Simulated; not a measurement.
# Bands of SbAs along high-symmetry lines

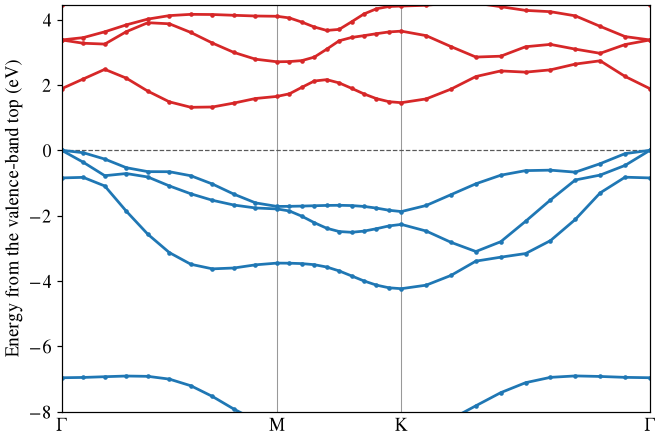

A single layer of SbAs with a hexagonal cell, 1.5 Å from its lowest to its highest nuclei; a = 3.773 Å in the plane. The bands below were calculated with the PBEsol functional (a plane-wave cutoff of 420 eV and 6 × 6 × 1 k-points). Dots are the computed points. Zero is the top of the valence band.

On the lines shown, the highest filled state is at Γ, the lowest empty one between M and Γ (about 40 % of the way from M). That makes an indirect gap of 1.32 eV. Vertical transitions start at 1.89 eV, at Γ. The top valence bands (3 of them) reach down to −4.2 eV. PBEsol as a rule gives too small a gap, so the measured one is probably larger. Spin–orbit coupling is left out.

Measured cost: 3.8 s on 4 threads of Arm Neoverse V1, shared host (SCF and bands, PBEsol, SbAs, 2 atoms, k-mesh 6×6×1, cutoff 420 eV).
